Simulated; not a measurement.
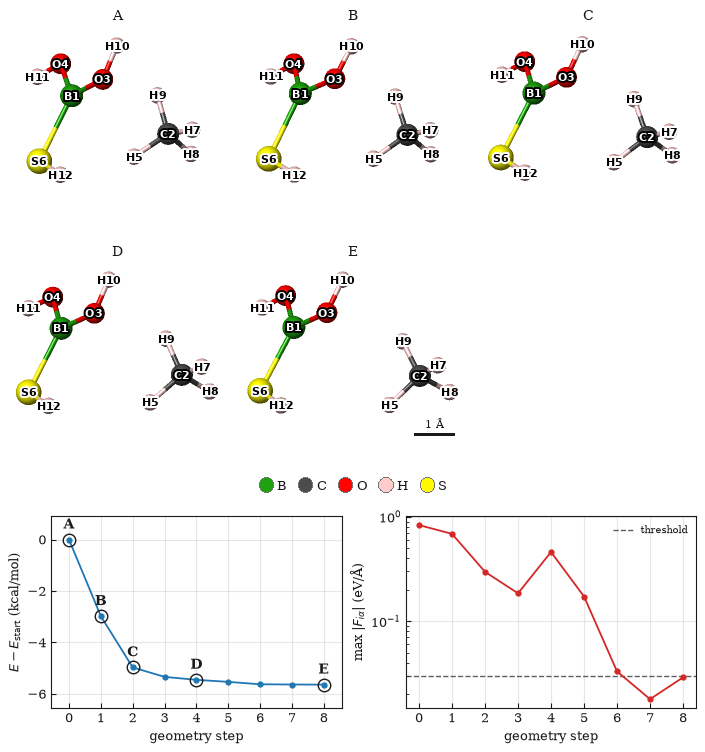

Frames of a relaxation of CH₇BO₂S, marked on the history of the run. A ball-and-stick model, seen at a tilt.

The run was meant to prepare an end point of a later path (reaction) calculation, from a guessed geometry; whether the relaxed structure still is that end point isn't judged here.

Level of theory: RHF/def2-SVP. Settings: no spin polarisation; force threshold 0.03 eV/Å; at most 50 steps.

**What happens along the run?**

After 8 geometry steps the energy has fallen by 5.64 kcal/mol. The largest force component goes from 0.83 to 0.029 eV/Å. H5 moves most after the best rigid fit: 0.69 Å. Largest moves by element: H 0.69 Å, C 0.52 Å, S 0.44 Å, B 0.40 Å, O 0.34 Å. Among the contacts that change: B1–S6 1.872 → 1.840 Å, C2–H5 1.079 → 1.090 Å. The run took 9.5 s on 2 threads of Intel(R) Xeon(R) 6975P-C (Granite Rapids), on a shared host, peak memory 0.23 GiB. From step 0 to 1: B1 moves most (0.19 Å), energy −2.98 kcal/mol. From step 1 to 2: H5 moves most (0.20 Å), energy −1.99 kcal/mol. From step 2 to 4: H5 moves most (0.21 Å), energy −0.48 kcal/mol. From step 4 to 8: H5 moves most (0.14 Å), energy −0.19 kcal/mol.

```
step  E − E(0), kcal/mol  largest force component, eV/Å
   0                0.00                         0.8321
   1               -2.98                         0.6859
   2               -4.97                         0.2972
   3               -5.34                         0.1850
   4               -5.45                         0.4598
   5               -5.53                         0.1725
   6               -5.62                         0.0331
   7               -5.63                         0.0180
   8               -5.64                         0.0290
```

Limits of the set-up: the start holds two separate molecules, 2.4 Å apart at their closest, whose relative position is a soft coordinate and is computed without a dispersion correction; Hartree-Fock leaves out electron correlation.
